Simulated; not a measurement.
# Minibands of GeI2/CdI2 superlattices, part 4 of 5

How do the layer thicknesses change the gap of GeI2/CdI2? The crystals are GeI2 1T layers and CdI2 1T layers, on a common net of side 4.28 Å (+0.7 % and +0.0 % against typed lattice constants near PBE's). Layer spacings come from each crystal relaxed along the normal on that net, and the joins take the mean spacing. The stacks are then relaxed. The first steps treat the bulk crystals alone.

PBE+D3(BJ) DFT, plane waves, PAW files (the session's first sound run).

So far. Step 8 (Minibands and complex bands along the stacking, atomic …): At the listed wavevectors the last open channel is at -0.17 eV and the next at +2.00 eV on the grid. At +0.95 eV, the grid energy nearest the filling level (the middle of the gap on the SCF mesh), the slowest state at the listed wavevectors decays with κ = 0.247 Å⁻¹, its amplitude falling by e over 4.0 Å. Step 9 (Relaxation, stack GeI2 9 / CdI2 9, atomic layers of …): The largest force component on a free atom ends at 0.0074 eV/Å.

**10. Band edges of the superlattice, atomic layers of each crystal 9×9**

This step: PBE DFT, plane waves, PAW files.

Another period, with its own band edges.

input.yaml reads:

```yaml
crystal:
  lattice:
    - [4.28, 0.0, 0.0]
    - [-2.14, 3.7065887282, 0.0]
    - [0.0, 0.0, 40.5939389325]
  atoms:
    - { symbol: I, position: [0.3333333333, 0.6666666667, 0.0] }
    - { symbol: Ge, position: [0.0, 0.0, 0.0424929115] }
    - { symbol: I, position: [0.6666666667, 0.3333333333, 0.0849858231] }
    - { symbol: I, position: [0.3333333333, 0.6666666667, 0.1666078221] }
    - { symbol: Ge, position: [0.0, 0.0, 0.2091007337] }
    - { symbol: I, position: [0.6666666667, 0.3333333333, 0.2515936452] }
    - { symbol: I, position: [0.3333333333, 0.6666666667, 0.3332156442] }
    - { symbol: Ge, position: [0.0, 0.0, 0.3757085558] }
    - { symbol: I, position: [0.6666666667, 0.3333333333, 0.4182014673] }
    - { symbol: I, position: [0.3333333333, 0.6666666667, 0.5001522663] }
    - { symbol: Cd, position: [0.0, 0.0, 0.5423752224] }
    - { symbol: I, position: [0.6666666667, 0.3333333333, 0.5845981786] }
    - { symbol: I, position: [0.3333333333, 0.6666666667, 0.6668777775] }
    - { symbol: Cd, position: [0.0, 0.0, 0.7091007337] }
    - { symbol: I, position: [0.6666666667, 0.3333333333, 0.7513236898] }
    - { symbol: I, position: [0.3333333333, 0.6666666667, 0.8336032887] }
    - { symbol: Cd, position: [0.0, 0.0, 0.8758262449] }
    - { symbol: I, position: [0.6666666667, 0.3333333333, 0.918049201] }
kpoints:
  mp_grid: { grid: [8, 8, 2] }
  band_path: { path: [VBM, CBM], npoints: 24 }
scf:
  occupations: { method: fixed }
  max_iter: 120
hamiltonian:
  xc: pbe
output:
  eigenvalues: true
  write_potential: true
  write_density: true
  volumetric_format: npy
```

Command:

```sh
dft run input.yaml --threads 4 --pin off --max-ram 10240MiB --backend cpu --events-out ev --progress --plain --runs-dir out
```

Numbers of over 12 decimals in the logs are rounded to 6 here.

Log:

```text
[...]
Crystal: 18 atoms, lattice volume = 643.990 Å³
Basis set: ecut = 420 eV, 12549 PW (Γ)
Bands: 184, of which v1, the nominal top of the filled ones, is band 153 counted from 1 (152 counted from 0)
Symmetry: 12 space group operations
[...]
k-points: 20 of 128
[...]
SCF iter   1: F=—  HF=-127811.388299 eV  |F-HF|=—  |Δ(HF+E_count)|=         —  Δρ=6.77e-4  dr2=1.63e-2  ethr=1.77e-3  ⟨swp⟩=5.0  Hψ=11211  notcnv=0  defer=561
[...]
SCF iter   8: F=-127811.389230 eV  HF=-127811.389230 eV  |F-HF|=6.59e-9  |Δ(HF+E_count)|=   2.54e-7  Δρ=2.26e-6  dr2=3.28e-8  ethr=3.27e-11  ⟨swp⟩=15.4  Hψ=20317  notcnv=0
SCF 1 converged in 8 iterations: F = -127811.389230 eV  dr2 = 3.28e-8
[...]
SCF converged after 8 iterations
Free energy (F): -127811.389230 eV
[...]
Internal energy: -127811.389230 eV  (E = F + TS)
E sigma→0 (E₀):  -127811.389230 eV
Fermi energy:    6.090465 eV
[...]
--- Band table (eV; the first three rows and the last of 20) ---
  k-point 0: bands = [... 149 lower, 5.6279, 5.6279, 5.8329, 6.0167, 8.0317, 8.0712, 8.2160, 8.3334, ... 27 higher]
  k-point 1: bands = [... 149 lower, 5.6279, 5.6361, 5.7857, 6.0253, 8.0158, 8.1059, 8.1870, 8.3446, ... 27 higher]
  k-point 2: bands = [... 149 lower, 5.6504, 5.9418, 6.0167, 6.0905, 8.3880, 8.4695, 8.6005, 8.7553, ... 27 higher]
  k-point 19: bands = [... 149 lower, 5.4194, 5.5719, 5.7681, 5.9386, 8.4338, 8.6469, 8.8797, 9.2861, ... 27 higher]
```

The job ended after 5.7 min (4 threads of Arm Neoverse V2, shared host; peak memory 3.4 GiB).

This step gave:

| Property | Result |
| --- | --- |
| free energy | -127811.3892 eV |
| gap on the k-mesh | 1.925 eV |
| gap on path | 1.915 eV, by band count; negative where bands overlap |
| edge places on path | 0, 0.2931 1/A along the path |

The electronic bands at the labelled points (eV, zero at the Fermi level (highest filled level under fixed occupations); v1 is the highest filled band, c1 the lowest empty one):

```tsv
point	v4	v3	v2	v1	c1	c2	c3	c4
VBM	-0.44	-0.18	-0.08	0.01	2.35	2.48	2.65	2.79
CBM	-0.46	-0.45	-0.30	-0.07	1.93	2.02	2.10	2.25
```

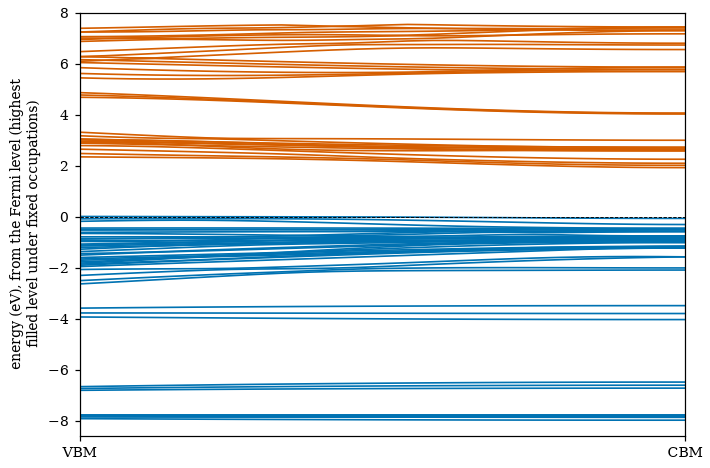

Electronic bands along the path; lines of filled and empty bands in two colours.

The searched edges give 1.91 eV, against 1.93 eV on the mesh.

**11. Minibands and complex bands along the stacking, atomic layers of each crystal 9×9**

This step: PBE DFT, plane waves, PAW files; complex bands by layer matching along the plane's normal.

The whole cell is now the period, so open channels are minibands and Im kz is the decay through the stack.

input.yaml: that of step 10 with these lines changed.

```diff
@@ -26,3 +26,2 @@
   mp_grid: { grid: [8, 8, 2] }
-  band_path: { path: [VBM, CBM], npoints: 24 }
 scf:
@@ -34,4 +33,6 @@
   eigenvalues: true
-  write_potential: true
-  write_density: true
-  volumetric_format: npy
+  transmission:
+    leads: [[0, 0]]
+    kpoints: [[0.0, 0.0], [0.0, 0.1667]]
+    e_range: [-1.5, 3.41]
+    de: 0.07
```

Log:

```text
[...]
Crystal: 18 atoms, lattice volume = 643.990 Å³
Basis set: ecut = 420 eV, 12549 PW (Γ)
Bands: 184, of which v1, the nominal top of the filled ones, is band 153 counted from 1 (152 counted from 0)
Symmetry: 12 space group operations
[...]
k-points: 20 of 128
[...]
SCF iter   1: F=—  HF=-127811.388299 eV  |F-HF|=—  |Δ(HF+E_count)|=         —  Δρ=6.77e-4  dr2=1.63e-2  ethr=1.77e-3  ⟨swp⟩=5.0  Hψ=11211  notcnv=0  defer=561
[...]
SCF iter   8: F=-127811.389230 eV  HF=-127811.389230 eV  |F-HF|=6.59e-9  |Δ(HF+E_count)|=   2.54e-7  Δρ=2.26e-6  dr2=3.28e-8  ethr=3.27e-11  ⟨swp⟩=15.4  Hψ=20317  notcnv=0
SCF 1 converged in 8 iterations: F = -127811.389230 eV  dr2 = 3.28e-8
[...]
transmission: 50 of 100 steps passed
transmission: 100 of 100 steps passed
SCF converged after 8 iterations
Free energy (F): -127811.389230 eV
[...]
Internal energy: -127811.389230 eV  (E = F + TS)
E sigma→0 (E₀):  -127811.389230 eV
Fermi energy:    6.090465 eV
[...]
--- Band table (eV; the first three rows and the last of 20) ---
  k-point 0: bands = [... 149 lower, 5.6279, 5.6279, 5.8329, 6.0167, 8.0317, 8.0712, 8.2160, 8.3334, ... 27 higher]
  k-point 1: bands = [... 149 lower, 5.6279, 5.6361, 5.7857, 6.0253, 8.0158, 8.1059, 8.1870, 8.3446, ... 27 higher]
  k-point 2: bands = [... 149 lower, 5.6504, 5.9418, 6.0167, 6.0905, 8.3880, 8.4695, 8.6005, 8.7553, ... 27 higher]
  k-point 19: bands = [... 149 lower, 5.4194, 5.5719, 5.7681, 5.9386, 8.4338, 8.6469, 8.8797, 9.2861, ... 27 higher]
--- Transmission ---
  basis      : 139 plane waves across, 50 finite elements along
  points     : 2, as listed
[...]
crystal 0  : I12Cd3Ge3, at the sites [0, 0], period 40.5939 Å: whole cells are its period
[...]
channels       : 0.000000e0 a spin
[...]
slowest decay  : 0.2522 /Å at (0.0000, 0.0000)
```

The job ended after 59 s (4 threads; peak memory 3.3 GiB; 3.9 min of CPU time).

Numbers from this step:

```
decay constant at the filling level, zone centre          : 0.2522 Å⁻¹
decay constant at the filling level, slowest listed point : 0.2522 Å⁻¹
```

Lower lead, k parallel (0, 0); values up to 0.444 1/Å, a degenerate pair printed once or twice; energies at which all values exceed this have no row. The Im kz of the slowest decaying states by energy, zero at the highest filled level on the SCF mesh:

```tsv
energy (eV)	decay 1 (Å⁻¹)	decay 2 (Å⁻¹)
-1.5000	-	-
-1.2200	0.0238	0.264
-1.0100	0.147	-
-0.7300	0.158	-
-0.5200	0.168	-
-0.2400	0.0322	0.420
-0.0300	0.0815	-
0.2500	0.183	-
0.5300	0.227	-
0.7400	0.245	-
1.0200	0.252	-
1.2300	0.246	-
1.5100	0.217	-
1.7200	0.170	-
2.0000	-	-
2.2800	0.0666	-
2.4900	0.132	0.426
2.7700	0.157	0.387
2.9800	0.141	-
3.2600	0.237	-
```

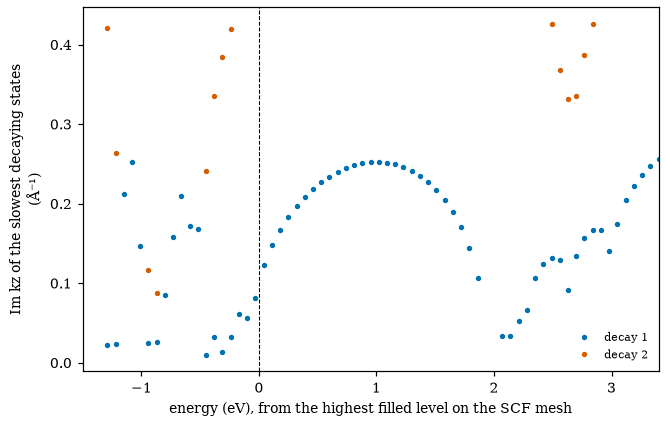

Im kz of the slowest decaying states, plotted against energy.

Lower lead, k parallel (0, 0.1667); values up to 0.444 1/Å, a degenerate pair printed once or twice; energies at which all values exceed this have no row. Im kz of the slowest decaying states against energy, zero at the highest filled level on the SCF mesh:

```tsv
energy (eV)	decay 1 (Å⁻¹)	decay 2 (Å⁻¹)	decay 3 (Å⁻¹)
-1.5000	0.164	0.271	-
-1.2200	0.0655	0.123	0.146
-1.0100	0.0988	0.221	-
-0.7300	0.00844	0.120	0.278
-0.5200	0.0285	0.0508	0.289
-0.2400	0.160	0.238	0.323
-0.0300	0.131	0.277	0.396
0.2500	0.255	0.317	-
0.5300	0.296	0.352	-
0.7400	0.296	0.386	-
1.0200	0.297	0.410	-
1.2300	0.295	0.418	-
1.5100	0.287	0.420	-
1.7200	0.274	0.415	-
2.0000	0.243	0.399	-
2.2800	0.161	0.372	-
2.4900	0.0626	0.349	-
2.7700	0.0597	0.309	0.396
2.9800	0.0896	0.248	0.285
3.2600	0.119	0.319	0.416
```

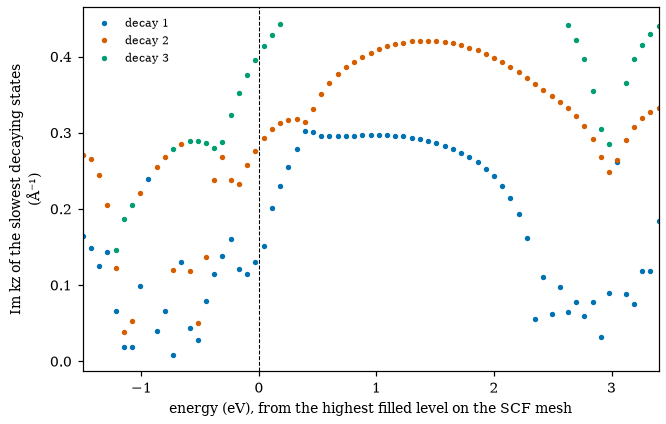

Im kz of the slowest decaying states against energy.

At the listed wavevectors the last open channel is at -0.52 eV and the next at +1.93 eV on the grid, wider than the gap, since narrow bands can fall between grid energies. At +0.95 eV, the grid energy nearest the filling level (the middle of the gap on the SCF mesh), the slowest state at the listed wavevectors decays with κ = 0.252 Å⁻¹, its amplitude falling by e over 4.0 Å.

**12. Relaxation, stack GeI2 6 / CdI2 12, atomic layers of each crystal 6×12**

This step: PBE+D3(BJ) DFT, plane waves, PAW files.

System of this step: GeI2 (6) / CdI2 (12). The cell holds 18 atoms: 12 I, 2 Ge and 4 Cd. Its edges and angles: a = 4.280 Å, b = 4.280 Å, c = 40.599 Å, α = 90.0°, β = 90.0°, γ = 120.0°. Regions: 0: GeI2, 6 atoms (4 I and 2 Ge); 1: CdI2, 12 atoms (8 I and 4 Cd). The structure's axis is c.

The stack is relaxed at a fixed cell, since the spacings at the joins were only estimated. The total length stays as laid.

input.yaml reads:

```yaml
crystal:
  lattice:
    - [4.28, 0.0, 0.0]
    - [-2.14, 3.7065887282, 0.0]
    - [0.0, 0.0, 40.5987163964]
  atoms:
    - { symbol: I, position: [0.3333333333, 0.6666666667, 0.0] }
    - { symbol: Ge, position: [0.0, 0.0, 0.0424879112] }
    - { symbol: I, position: [0.6666666667, 0.3333333333, 0.0849758223] }
    - { symbol: I, position: [0.3333333333, 0.6666666667, 0.1665882165] }
    - { symbol: Ge, position: [0.0, 0.0, 0.2090761277] }
    - { symbol: I, position: [0.6666666667, 0.3333333333, 0.2515640388] }
    - { symbol: I, position: [0.3333333333, 0.6666666667, 0.3335051942] }
    - { symbol: Cd, position: [0.0, 0.0, 0.3757231818] }
    - { symbol: I, position: [0.6666666667, 0.3333333333, 0.4179411694] }
    - { symbol: I, position: [0.3333333333, 0.6666666667, 0.500211086] }
    - { symbol: Cd, position: [0.0, 0.0, 0.5424290735] }
    - { symbol: I, position: [0.6666666667, 0.3333333333, 0.5846470611] }
    - { symbol: I, position: [0.3333333333, 0.6666666667, 0.6669169777] }
    - { symbol: Cd, position: [0.0, 0.0, 0.7091349653] }
    - { symbol: I, position: [0.6666666667, 0.3333333333, 0.7513529529] }
    - { symbol: I, position: [0.3333333333, 0.6666666667, 0.8336228695] }
    - { symbol: Cd, position: [0.0, 0.0, 0.875840857] }
    - { symbol: I, position: [0.6666666667, 0.3333333333, 0.9180588446] }
kpoints:
  mp_grid: { grid: [8, 8, 2] }
scf:
  occupations: { method: fixed }
  max_iter: 120
hamiltonian:
  xc: pbe
  dispersion: d3bj
output:
  eigenvalues: false
  forces: true
relax:
  f_tol: 0.02
  max_steps: 40
```

Log:

```text
[...]
Crystal: 18 atoms, lattice volume = 644.066 Å³
Basis set: ecut = 420 eV, 12549 PW (Γ), exchange–correlation on 60×60×576 points (8 copies of the dense FFT grid, shifted against one another)
Bands: 188, of which v1, the nominal top of the filled ones, is band 156 counted from 1 (155 counted from 0)
Symmetry: 12 space group operations
[...]
k-points: 20 of 128
[...]
- { symbol: I, position: [0.333333, 0.666667, 0.500211] }
    - { symbol: Cd, position: [0.0, 0.0, 0.542429] }
    - { symbol: I, position: [0.666667, 0.333333, 0.584647] }
    - { symbol: I, position: [0.333333, 0.666667, 0.666917] }
    - { symbol: Cd, position: [0.0, 0.0, 0.709135] }
    - { symbol: I, position: [0.666667, 0.333333, 0.751353] }
    - { symbol: I, position: [0.333333, 0.666667, 0.833623] }
    - { symbol: Cd, position: [0.0, 0.0, 0.875841] }
    - { symbol: I, position: [0.666667, 0.333333, 0.918059] }
[...]
[key lines of the parts left out:]
SCF converged after 4 iterations
Free energy (F): -131777.346242 eV
Fermi energy:    6.240153 eV
```

Wall time 40 s (4 threads); peak memory 3.3 GiB.

Hardly anything moved in the relaxation; the energy changed by under 0.2 meV an atom.

The largest force component on a free atom ends at 0.0074 eV/Å.

**13. Band edges of the superlattice, atomic layers of each crystal 6×12**

This step: PBE DFT, plane waves, PAW files.

Another period, with its own band edges.

input.yaml: that of step 12 with these lines changed.

```diff
@@ -26,2 +26,3 @@
   mp_grid: { grid: [8, 8, 2] }
+  band_path: { path: [VBM, CBM], npoints: 24 }
 scf:
@@ -31,8 +32,6 @@
   xc: pbe
-  dispersion: d3bj
 output:
-  eigenvalues: false
-  forces: true
-relax:
-  f_tol: 0.02
-  max_steps: 40
+  eigenvalues: true
+  write_potential: true
+  write_density: true
+  volumetric_format: npy
```

Log:

```text
[...]
Crystal: 18 atoms, lattice volume = 644.066 Å³
Basis set: ecut = 420 eV, 12549 PW (Γ)
Bands: 188, of which v1, the nominal top of the filled ones, is band 156 counted from 1 (155 counted from 0)
Symmetry: 12 space group operations
[...]
k-points: 20 of 128
[...]
--- Band table (eV; the first three rows and the last of 20) ---
  k-point 0: bands = [... 152 lower, 5.7757, 5.8045, 5.8045, 6.1308, 8.1893, 8.3268, 8.4125, 8.7342, ... 28 higher]
  k-point 1: bands = [... 152 lower, 5.8044, 5.8044, 5.8652, 6.1204, 8.2064, 8.2825, 8.4482, 8.7223, ... 28 higher]
  k-point 2: bands = [... 152 lower, 5.7830, 5.8288, 6.1418, 6.2403, 8.5722, 8.7081, 8.8957, 8.9823, ... 28 higher]
  k-point 19: bands = [... 152 lower, 5.5637, 5.6134, 5.8012, 6.0603, 8.5730, 8.7263, 8.9167, 9.0905, ... 28 higher]
[key lines of the parts left out:]
SCF converged after 8 iterations
Free energy (F): -131771.581846 eV
Fermi energy:    6.240299 eV
```

Elapsed: 5.9 min, on 4 threads; peak memory 3.5 GiB; 23 min of CPU time.

The electronic bands at the labelled points (eV, zero at the Fermi level (highest filled level under fixed occupations); v1 is the highest filled band, c1 the lowest empty one):

```tsv
point	v4	v3	v2	v1	c1	c2	c3	c4
VBM	-0.45	-0.44	-0.10	0.01	2.43	2.59	2.79	2.85
CBM	-0.46	-0.44	-0.44	-0.11	1.95	2.09	2.17	2.49
```

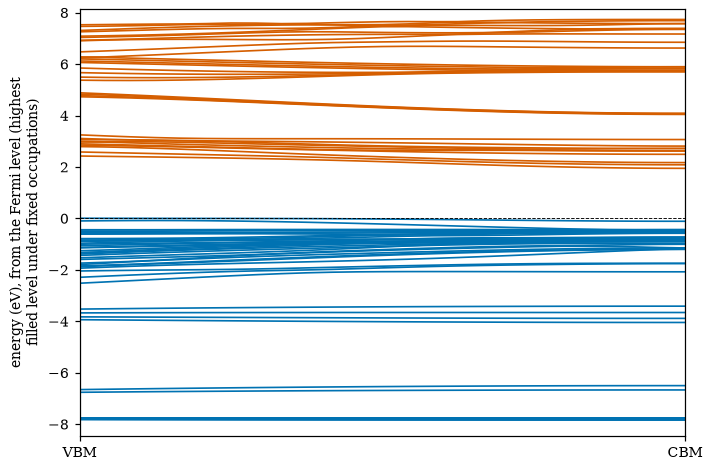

Electronic bands along the path; lines of filled and empty bands in two colours.

The searched edges give 1.94 eV, against 1.95 eV on the mesh.

(Continued in part 5 of 5.)

[Logs are printed without paths, hosts, clocks, repeated set-up lines and the standing remarks that a program may print on its own settings, such as how far it seeks lower states.]

[Hosts, paths, dates, database ids (printed as entryN), source tags and the programs' standing remarks are cut or masked in the printed files.]
